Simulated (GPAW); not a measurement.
# Electron transmission: H₂ in line between two In chains

The transmission of H₂ in line between two In chains, at zero bias (PBE in GPAW, DZP basis). The grey steps count the channels that the perfect lead has open at each energy, the most that could pass. The atoms stand where they were built, without relaxation. Spin–orbit coupling is left out. Both spins are treated alike.

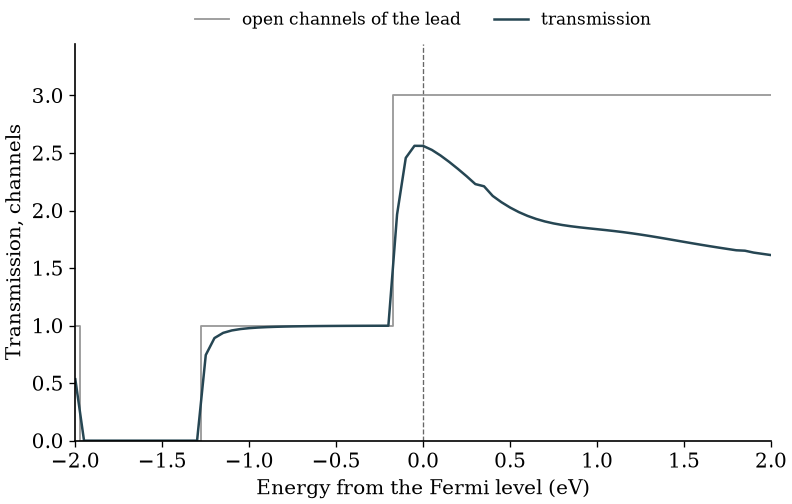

At the Fermi level the lead offers three channels for each spin, of which 2.56 get through. That makes a conductance of 2.56 G₀ (G₀ = 2e²/h). From −1.1 to −0.2 eV over 95 % of what the lead offers passes. The leads are straight, evenly spaced chains, which a free chain of such atoms needn't be.

Unless a measurement is named, the values are calculated.

Measured cost: 2 min on 1 thread of AMD EPYC 7R43 (Zen 3), shared host (GPAW, transmission, PBE, LCAO, In5H, 12 atoms, k-mesh 1×1×3, basis dzp, transverse mesh 1×1).
